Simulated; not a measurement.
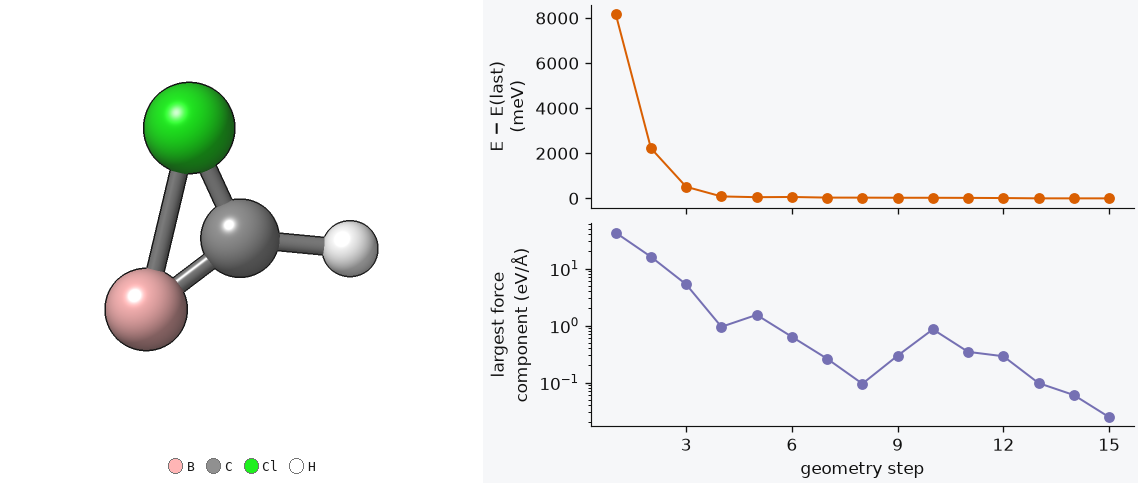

Beside the plot: the molecule at the start.

History of a geometry optimisation.

System: CHBCl, multiplicity 2.
Method: UKS PBE-D4/def2-SVP.

How did it end, and what did it gain?

The optimisation met its thresholds at geometry 15, counting the start as the first. The energy fell by about 8200 meV from the first step to the last. The largest force on an atom goes from about 43 eV/Å at the start to 0.025 eV/Å at the end.

By which step was nine tenths of the energy gained?

By step 3 of 15.

Run time: the run behind this (4 atoms in its input) needed 9 s of wall time on 2 threads of AMD EPYC 9R45. The host was shared with other jobs. The program was a development build.
